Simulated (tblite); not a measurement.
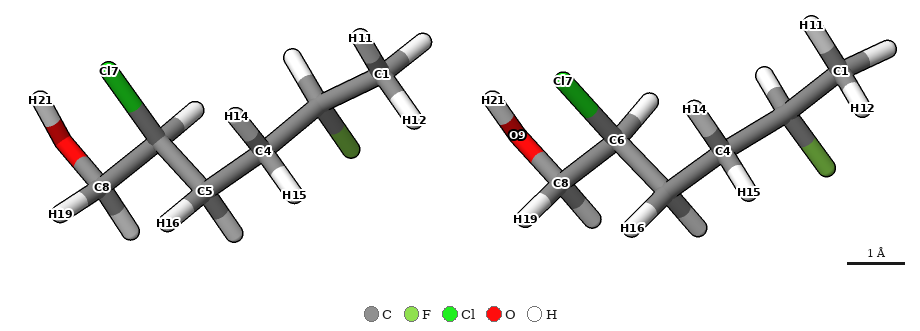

Two geometries of C$_{6}$H$_{12}$ClFO, drawn at one scale. One is the start of a relaxation, the other its converged end. A stick model, seen at a tilt.

The calculation used GFN2-xTB geometry optimisation, gas phase in tblite 0.8.0. 

**Which of the two is the end point?**

The right one is the relaxed one. Over 106 geometry steps the energy falls by 0.078 eV. The F atom moves most after the best rigid fit: 0.50 Å. Largest moves by element: F 0.50 Å, H 0.48 Å, Cl 0.29 Å, C 0.20 Å, O 0.19 Å. Near-neighbour distances that change, for instance: C–O 1.419 → 1.398 Å, C–C 1.501 → 1.521 Å, C–H 1.105 → 1.087 Å, C–C 1.543 → 1.529 Å. Bond angles that change, for instance: H–C–H 106.0° → 108.7°, O–C–H 108.6° → 111.0°, H–C–H 106.0° → 108.1°.

Cost: the GFN2-xTB geometry optimisation behind this (21 atoms in its input) needed 2.6 s on one thread of Intel Xeon at 2.5 GHz, with a peak memory of 0.18 GiB. The host was shared, so the time is rough.
